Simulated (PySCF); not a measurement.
# Si₂H₅OF: single-point calculation

The run: single-point calculation of Si₂H₅OF. Method and program: HF/def2-SVP, RHF (PySCF 2.14.0).

The geometry comes from this level: PBE0-D4/def2-TZVP.

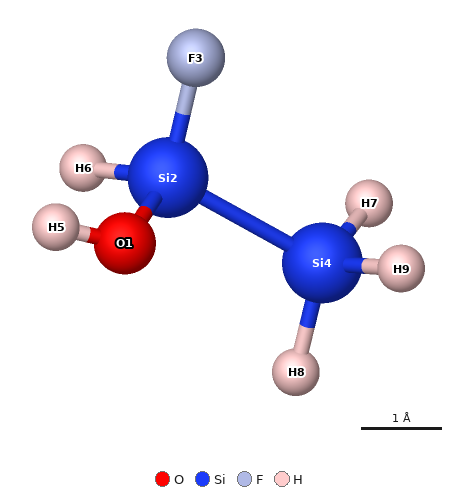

Fig. 1: The input geometry (ball-and-stick view, seen at a tilt; atoms are numbered from 1 in the order of the input). Bond lengths as drawn: F–Si 1.60 Å, H–O 0.96 Å, H–Si 1.49 Å, O–Si 1.64 Å and Si–Si 2.34 Å.

Key numbers

| quantity | value |
| --- | --- |
| outcome | converged |
| total energy | −754.851016 hartree |
| basis functions | 89 |
| HOMO | −11.25 eV |
| LUMO | 3.52 eV |
| dipole moment | 1.71 D |
| hardware | 1 thread of Arm Neoverse N1, 24 GiB of memory available, shared host |
| wall time | 2 s |
| peak memory | 0.16 GiB |

The input (calc.py)
```python
# O[SiH](F)[SiH3]
from pyscf import gto, scf

mol = gto.Mole()
mol.atom = '''
O     -0.392500    -0.610800     1.768100
Si    -0.831500    -0.160600     0.257700
F     -1.775600     1.133800     0.319400
Si     1.135000     0.371100    -0.891700
H     -1.050500    -1.005600     2.343000
H     -1.664600    -1.215400    -0.380600
H      0.798700     0.860600    -2.255200
H      1.981700    -0.845200    -1.013900
H      1.887800     1.425600    -0.163800
'''
mol.verbose = 3
mol.max_memory = 1860
mol.basis = 'def2-svp'
mol.charge = 0
mol.build()

mf = scf.RHF(mol)
mf.conv_tol = 1e-06
mf.kernel()

e_tot = mf.e_tot
print('Final energy', e_tot)
```

Command:
```bash
OMP_NUM_THREADS=1 python calc.py
```

What the program printed
```
converged SCF energy = -754.851016405985
Final energy -754.8510164059848
```

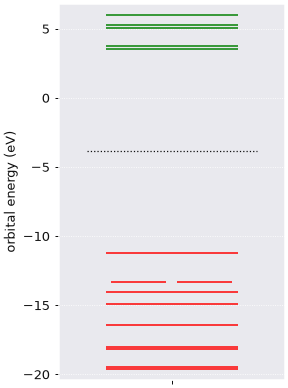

Fig. 2: Orbital energies near the frontier; the dotted line parts filled from empty levels, and levels within 0.02 eV of each other stand side by side. Highest filled −11.25 eV, lowest empty 3.52 eV, 14.77 eV apart.
